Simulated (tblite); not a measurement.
# Run report: Cu₂H₂S₂, polarizability calculation

Cu₂H₂S₂ ((CuSH)2 ring), computed with GFN2-xTB, R-SCC (tblite 0.8.0).

The geometry comes from this level: GFN2-xTB.

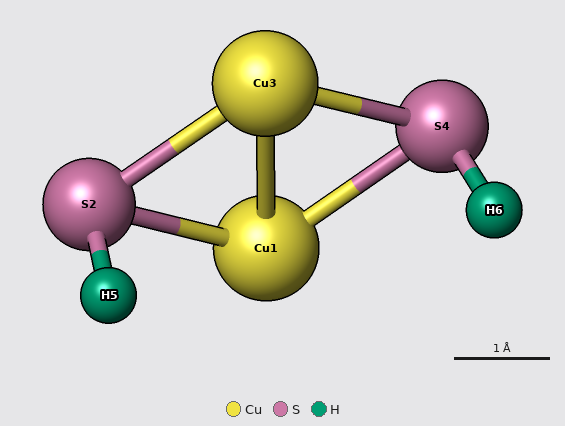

Figure 1. The input geometry (ball-and-stick view, seen at a tilt; atoms are numbered from 1 in the order of the input). Sticks mark near contacts.

Key numbers

| quantity | value |
| --- | --- |
| outcome | converged |
| total energy | −15.336543 hartree |
| basis functions | 38 |
| largest force | 0.008 eV/Å |
| HOMO | −9.84 eV |
| LUMO | −4.50 eV |
| dipole moment | 2.17 D |
| hardware | 1 thread of Arm Neoverse N1, 98 GiB of memory available, shared host |
| peak memory | 0.068 GiB |

Input file (run.py)
```python
# GFN2-xTB finite-field polarizability
import json
import numpy as np
from tblite.interface import Calculator
from tblite.library import ffi
from tblite.interface import symbols_to_numbers

symbols = list(map(str, np.loadtxt("molecule.xyz", skiprows=2, usecols=0, dtype=str, ndmin=1)))
numbers = np.array(symbols_to_numbers(symbols))
positions = np.loadtxt("molecule.xyz", skiprows=2, usecols=(1, 2, 3), ndmin=2) / 0.52917721

def dipole(field):
    calc = Calculator("GFN2-xTB", numbers, positions, charge=0, uhf=0)
    calc.set("verbosity", 0)
    calc.set("accuracy", 0.01)
    calc.add("electric-field", ffi.new("double[3]", list(field)))
    return calc.singlepoint()

F = 0.001  # field step, atomic units
res = dipole([0.0, 0.0, 0.0])
alpha = np.array([(dipole(F * v).get('dipole') - dipole(-F * v).get('dipole')) / (2 * F) for v in np.eye(3)])
print(f"E = {res.get('energy'):.8f} Eh")
print("polarizability tensor (bohr^3)")
for row in alpha:
    print("".join(f"{v:12.4f}" for v in row))
w = np.linalg.eigvalsh((alpha + alpha.T) / 2)
print("principal values", np.round(w, 3), " isotropic %.3f" % w.mean())
out = {k: np.asarray(res.get(k)).tolist() for k in ("energy", "gradient", "charges", "dipole", "orbital-energies", "orbital-occupations")}
out.update(symbols=symbols, positions=(positions * 0.529177210903).tolist(), alpha=alpha.tolist())
json.dump(out, open("results.json", "w"))
```

File molecule.xyz
```
6
(CuSH)2 ring
Cu    -0.152850     0.408870    -1.268240
S      1.930300     0.405270    -0.252170
Cu     0.414190    -1.042760     0.735110
S     -1.665470    -1.047530    -0.287210
H      1.701590     1.431310     0.556240
H     -2.227750    -0.155160     0.516270
```

Command:
```bash
python run.py
```

What the program printed
```
E = -15.33654348 Eh
polarizability tensor (bohr^3)
    119.3526      2.1886      3.5518
      2.1892    115.0647     -8.7583
      3.5517     -8.7586    118.9356
principal values [106.79  120.271 126.291]  isotropic 117.784
```

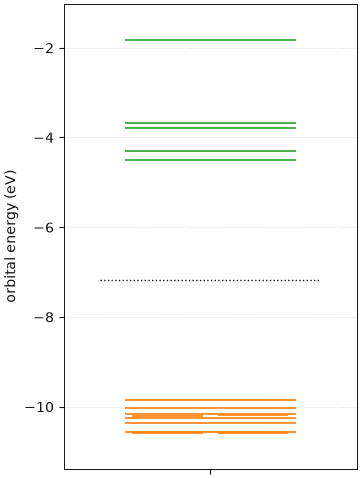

Figure 2. Orbital energies near the frontier; the dotted line parts filled from empty levels, and levels within 0.02 eV of each other stand side by side. Highest filled −9.84 eV, lowest empty −4.50 eV, 5.34 eV apart.

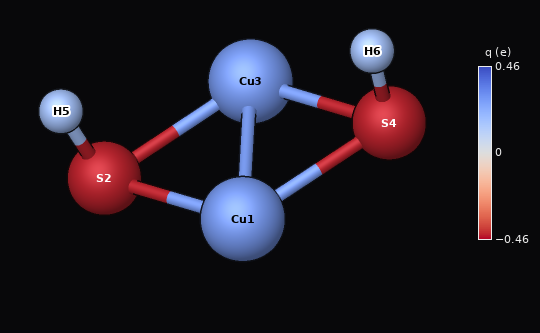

Figure 3. Mulliken charges, as the colour of each atom (ball-and-stick view, seen at a tilt; atoms are numbered from 1 in the order of the input). By element: Cu +0.27, S −0.43 and H +0.16 e.

Run time: the tblite run behind this (6 atoms in its input) took 0.32 s of wall time on one thread of Arm Neoverse N1. The machine was shared with other jobs, which can slow a run.
